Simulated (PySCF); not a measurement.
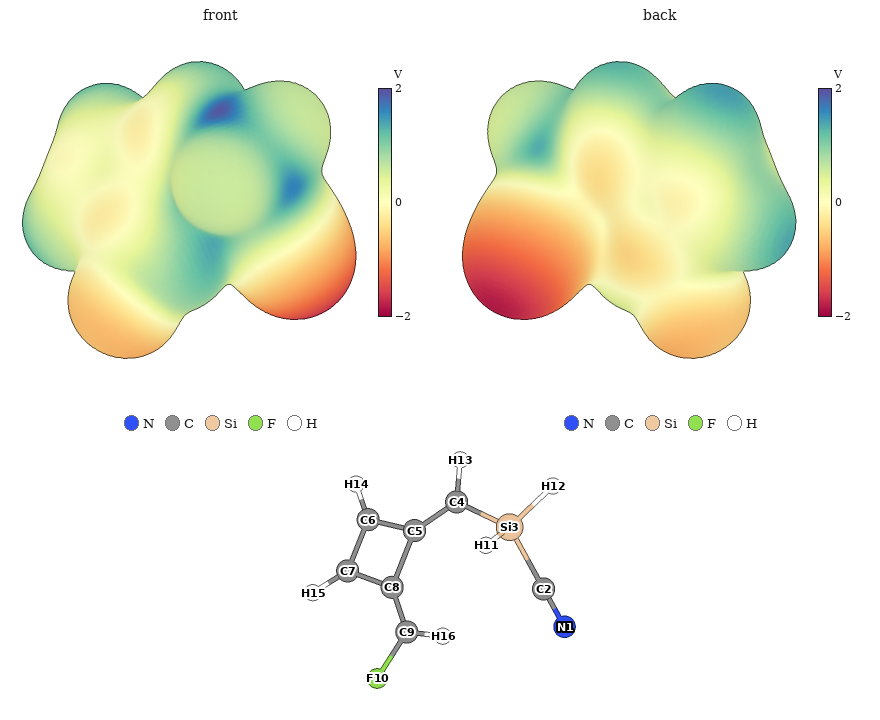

Figure 1: C₇H₆FNSi (SMILES N#C[SiH2]/C=C1C=CC/1=C\F). The electrostatic potential painted on the density surface at 0.002 e/bohr³, seen from the front and from behind; the colour scale runs from red (negative) to blue (positive). The bare structure is drawn below in the same view.

Geometry: GFN2-xTB.

Level of theory: PBE0/pcSseg-1, SCF density, gas phase, non-relativistic (PySCF 2.14.0).

Input file:

```
{"job": {"kind": "nmr", "xc": "PBE0", "basis": "pcSseg-1"}, "charge": 0, "multiplicity": 1}
N      2.100841    -2.701098    -0.744160
C      2.162090    -1.632295    -0.336635
Si     2.272885     0.110630     0.334695
C      0.897717     1.122377    -0.446408
C     -0.403703     0.861249    -0.381284
C     -1.637447     1.503576    -0.867252
C     -2.426773     0.561192    -0.303625
C     -1.276075    -0.185444     0.230602
C     -1.079835    -1.292922     0.924526
F     -2.104807    -2.052282     1.349825
H      2.142426    -0.004694     1.789967
H      3.578671     0.626909    -0.080470
H      1.186843     2.013844    -0.991086
H     -1.815780     2.388349    -1.447883
H     -3.484050     0.389127    -0.249261
H     -0.120602    -1.699575     1.207038
```

Launched as:

```sh
OMP_NUM_THREADS=1 python probes_run.py task.json out
```

Which sites attract a positive test charge, and which a negative one?

Answer. A positive charge is drawn to the negative regions and a negative charge to the positive ones. The most negative region (about −1.8 V, or −42 kcal/mol for a unit charge) lies over N1, the most positive (about +1.8 V, or +42 kcal/mol for a unit charge) over Si3. N1 is a likely acceptor of a hydrogen bond.

How polar is the molecule by this calculation?

Answer. Its dipole moment is 4.54 D.

Timing: the PBE0/pcSseg-1 NMR shielding run behind this (16 atoms in its input) needed 86 s on one thread of Arm Neoverse N1, with a peak memory of 0.93 GiB. The host was shared with other jobs.
